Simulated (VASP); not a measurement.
# InP (F-43m): a series in biaxial strain in the (001) plane, part 2 of 2

Strain engineering needs slopes: what does biaxial strain in the (001) plane do to the lattice and the band edges of InP?

VASP 6.6.1, plane waves and PAW; the level of theory is named at each step.

So far. Step 5 (Band edges, r2SCAN with spin-orbit coupling): The run ends at a pressure of 3.47 GPa.

## (6) The table

LASPH is off in runs at LDA and on in runs at TB-mBJ and r2SCAN.

Runs beyond LDA use the data sets made with LDA; this shifts their levels slightly, and their total energies have another zero (at TB-mBJ, which has no energy functional, they mean nothing).

The other members went through these steps as far as the tables show, with the same cutoff and, step by step, the same mesh; 40 runs are not shown. The session took 2.6 core hours (wall time by ranks) on a shared machine.

```
in-plane strain (%)  strain along the normal (%)  in-plane stress, tension positive (GPa)  energy above the unstrained row (meV/atom)  gap on the mesh, LDA (eV)
             -2.000                        2.202                                   -1.979                                       6.068                      0.620
             -1.500                        1.653                                   -1.461                                       3.386                      0.618
             -1.000                        1.102                                   -0.957                                       1.505                      0.613
             -0.500                        0.552                                   -0.466                                       0.383                      0.608
                  0                       -0.014                                    0.006                                       0.000                      0.601
              0.500                       -0.573                                    0.469                                       0.346                      0.544
              1.000                       -1.149                                    0.912                                       1.393                      0.487
              1.500                       -1.725                                    1.344                                       3.116                      0.432
              2.000                       -2.306                                    1.762                                       5.492                      0.378
```

Slopes at zero strain, from cubics through all rows: strain ratio -1.125, stress over strain 93 GPa. For a cubic crystal strained in (001) the ratio is −2C₁₂/C₁₁.

Band edges at TB-mBJ with spin-orbit coupling, counted from the valence-band top at Γ, spin-orbit pairs averaged, with one row partly withheld:

```
in-plane strain (%)  gap (eV)  conduction band at Γ (eV)  Δ or X valley along z (eV)  Δ or X valley along x (eV)  L valley along [111] (eV)  L valley along [-111] (eV)  second valence level below the top (eV)  third valence level below the top (eV)
             -2.000     1.743                      1.743                       2.494                       2.252                      2.262                       2.262                                    0.045                                   0.259
             -1.500     1.741                      1.741                       2.479                       2.300                      2.285                       2.285                                    0.043                                   0.204
             -1.000     1.738                      1.738                       2.465                       2.347                      2.302                       2.302                                    0.038                                   0.153
             -0.500     1.733                      1.733                       2.452                       2.393                      2.315                       2.315                                    0.026                                   0.112
                  0     1.727                      1.727                       2.437                       2.437                      2.323                       2.323                                    0.000                                   0.087
              0.500         ?                          ?                       2.385                       2.443                      2.289                       2.289                                    0.039                                   0.115
              1.000     1.629                      1.629                       2.328                       2.443                      2.246                       2.246                                    0.083                                   0.154
              1.500     1.575                      1.575                       2.272                       2.442                      2.198                       2.198                                    0.127                                   0.197
              2.000     1.520                      1.520                       2.215                       2.440                      2.147                       2.147                                    0.171                                   0.240
```

Conduction masses, in electron masses:

```
in-plane strain (%)  conduction mass at Γ, along the axis  conduction mass at Γ, across it  L [111] mass, longitudinal  L [111] mass, transverse along [1-10]
             -2.000                                 0.134                            0.131                       2.015                                  0.197
             -1.500                                 0.133                            0.131                       2.038                                  0.191
             -1.000                                 0.131                            0.130                       2.074                                  0.184
             -0.500                                 0.130                            0.129                       2.123                                  0.181
                  0                                 0.128                            0.128                       2.123                                  0.175
              0.500                                 0.126                            0.127                       2.147                                  0.172
              1.000                                 0.123                            0.125                       2.098                                  0.167
              1.500                                 0.122                            0.124                       2.099                                  0.164
              2.000                                 0.119                            0.123                       2.013                                  0.160
```

Band edges at r2SCAN with spin-orbit coupling, counted from the valence-band top at Γ, spin-orbit pairs averaged:

```
in-plane strain (%)  gap (eV)  conduction band at Γ (eV)  Δ or X valley along z (eV)  Δ or X valley along x (eV)  L valley along [111] (eV)  L valley along [-111] (eV)  second valence level below the top (eV)  third valence level below the top (eV)
             -2.000     1.260                      1.260                       2.024                       1.762                      1.819                       1.819                                    0.047                                   0.268
             -1.500     1.255                      1.255                       2.004                       1.809                      1.841                       1.841                                    0.045                                   0.211
             -1.000     1.249                      1.250                       1.984                       1.856                      1.858                       1.858                                    0.040                                   0.160
             -0.500     1.242                      1.242                       1.966                       1.902                      1.870                       1.870                                    0.027                                   0.118
                  0     1.234                      1.234                       1.947                       1.948                      1.877                       1.877                                    0.001                                   0.093
              0.500     1.186                      1.186                       1.891                       1.954                      1.842                       1.842                                    0.040                                   0.121
              1.000     1.132                      1.133                       1.830                       1.955                      1.797                       1.797                                    0.084                                   0.161
              1.500     1.077                      1.077                       1.770                       1.955                      1.748                       1.748                                    0.129                                   0.204
              2.000     1.022                      1.022                       1.711                       1.956                      1.696                       1.696                                    0.173                                   0.248
```

Conduction masses, in electron masses:

```
in-plane strain (%)  conduction mass at Γ, along the axis  conduction mass at Γ, across it  L [111] mass, longitudinal  L [111] mass, transverse along [1-10]
             -2.000                                 0.097                            0.091                       1.991                                  0.166
             -1.500                                 0.095                            0.090                       2.007                                  0.160
             -1.000                                 0.093                            0.089                       2.036                                  0.155
             -0.500                                 0.090                            0.088                       2.079                                  0.151
                  0                                 0.088                            0.088                       2.044                                  0.147
              0.500                                 0.085                            0.086                       2.071                                  0.143
              1.000                                 0.082                            0.086                       2.029                                  0.139
              1.500                                 0.080                            0.085                       2.011                                  0.137
              2.000                                 0.077                            0.084                       1.957                                  0.134
```

## (7) Fit and prediction

The quantity to fit is the conduction level at Γ above the mean of the three top valence levels at TB-mBJ with spin-orbit coupling: 1.844, 1.824, 1.802, 1.779, 1.756, 1.708, 1.683, 1.657 eV in the rows shown.

A least-squares parabola through the 8 rows shown, with e the strain in %: E = − 0.001375 e² − 0.04696 e + 1.756 (eV), r.m.s. residual 1.3e-4 eV.

For the withheld row, e = 0.5, the fit gives 1.7323 eV.

## (8) Prediction against calculation

The calculation gives 1.7320 eV, so the prediction is 0.0003 eV too high.

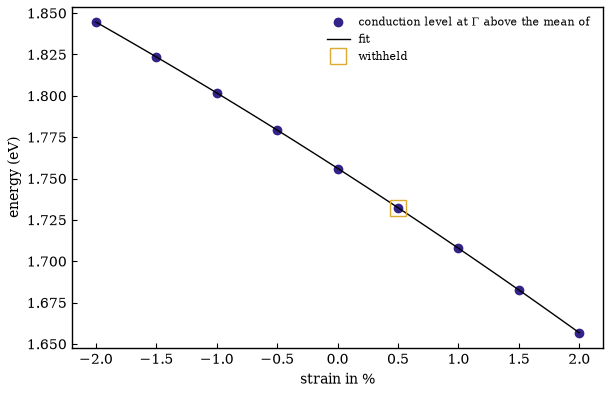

The rows, the fit and the withheld row.

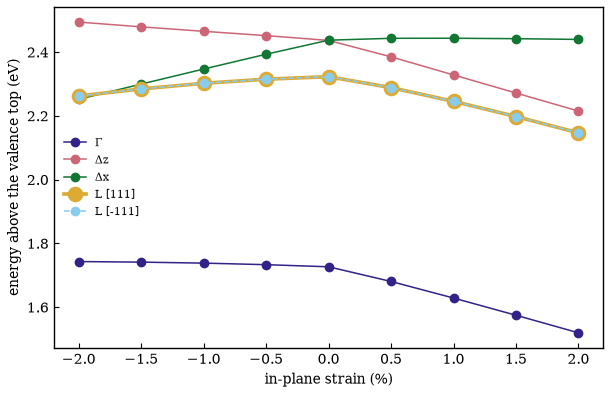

Conduction valleys at TB-mBJ with spin-orbit coupling.

## (9) Summary of results

```
ratio of normal to in-plane strain                                                                                                : -1.125
biaxial modulus                                                                                                                   : 93 GPa
gap of the unstrained cell, TB-mBJ with spin-orbit coupling                                                                       : 1.73 eV
gap of the unstrained cell, r2SCAN with spin-orbit coupling                                                                       : 1.23 eV
slope at zero strain of the conduction level at Γ above the mean of the three top valence levels, TB-mBJ with spin-orbit coupling : -47 meV per %
error of the predicted row                                                                                                        : 0.3 meV
```

What this shows: As a check, the curvature of the energy gives 94 GPa for the same modulus (energy per volume = M × strain²), 0 % from the slope of the stress. At TB-mBJ with spin-orbit coupling the lowest conduction valley is Γ throughout, and the gap runs between 1.52 and 1.74 eV. At r2SCAN with spin-orbit coupling the lowest conduction valley is Γ throughout, and the gap runs between 1.02 and 1.26 eV. Hole masses are left out throughout, since the top bands are degenerate or cross in many series; of conduction masses, those of the Γ, L and (for Si and Ge under (001) strain) Δ valleys are kept where they change by under an eighth between rows. TB-mBJ is a potential fitted for gaps; it has no energy functional, so its total energies and forces mean nothing, and its bands tend to come out too narrow. r2SCAN opens gaps somewhat over GGA but leaves them below measured values as a rule. Δ or X levels are the lowest on their line, refined by a parabola unless they lie at X; the gap is read from all points sampled and can differ from the lowest valley by some meV, or by tens of meV where strain moves the valence top off Γ. Temperature, zero-point motion and excitons are left out.

Wall times in the study that this comes from, which may hold more runs than are used here (VASP, InP, 2 atoms, cutoff 450 eV), on shared hosts:

| run | level | k-mesh | hardware | runs | wall time |
| --- | --- | --- | --- | --- | --- |
| cell relaxation | LDA | 9×9×9 | 8 MPI ranks of Intel Xeon 6975P-C (Granite Rapids) | 2 | 2.6 to 5.2 s each |
| relaxation of atoms | LDA | 9×9×9 | 2 MPI ranks of Intel Xeon 6975P-C (Granite Rapids) | 17 | 6 to 11 s each |
| SCF and bands | TB-mBJ, spin-orbit | 7×7×7 | 2 MPI ranks of Intel Xeon 6975P-C (Granite Rapids) | 9 | 1.8 to 4.3 min each |
| SCF and bands | r2SCAN, spin-orbit | 7×7×7 | 2 MPI ranks of Intel Xeon 6975P-C (Granite Rapids) | 9 | 4.4 to 5.6 min each |

[Lines on the potential files, build, host, timing and source positions are cut from VASP's logs without a mark.]

[Logs are printed without paths, hosts, clocks, repeated set-up lines and the standing remarks that a program may print on its own settings, such as how far it seeks lower states.]

[Hosts, paths, dates, database ids (printed as entryN), source tags and the programs' standing remarks are cut or masked in the printed files.]

[In band tables of VASP the shares of atoms and orbitals are scaled to a sum of 1 inside the atoms' spheres.]
